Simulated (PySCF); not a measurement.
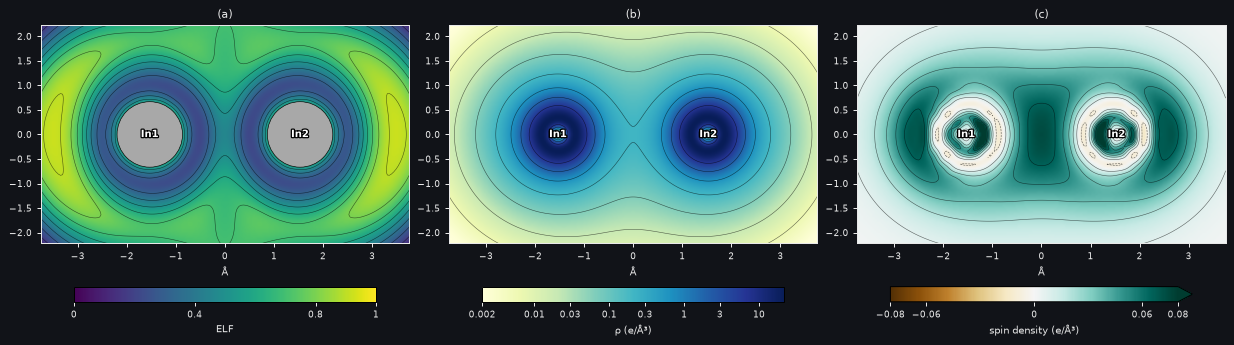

Figure 1: In2 (triplet). (a) ELF; (b) electron density; (c) spin density (α minus β) on a plane that holds the molecular axis. Grey discs cover the atomic cores in the ELF map.

Core potentials replace the inner electrons of In.

All numbers below come from PySCF, PBE0/cc-pVDZ(-PP), non-relativistic Hamiltonian with scalar-relativistic core potentials where named, at a bond length of 3.063 Å.

### Describe what can be read from this map.

- The plane passes through In nuclei.
- In–In (3.06 Å): the density is about 0.21 e/Å³ at the midpoint; the ELF is about 0.45 at the midpoint.
- The unpaired spin (2 electrons) lies mostly on In1 (about 1.0) and In2 (about 1.0), in electrons by Hirshfeld's partition.
